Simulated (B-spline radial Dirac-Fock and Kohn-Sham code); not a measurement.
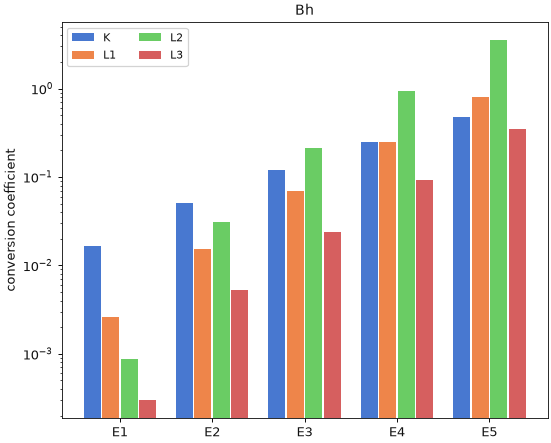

Internal conversion coefficients by shell for electric multipoles at a transition energy of 500 keV (K and L shells). The figure is for bohrium (Z = 107). The calculation used a Dirac–Hartree–Slater potential of the neutral atom, no hole, surface-current nucleus (a radial B-spline solver).

Which of the shells shown converts most for E4?

Answer. L2, with α = 0.949 out of 1.53 for those shown.

What are the L1 : L2 : L3 ratios for E4?

Answer. 2.69 : 10.4 : 1.

How does the sum of the shells shown change with multipole order?

Answer. From 0.0204 for E1 to 5.14 for E5.
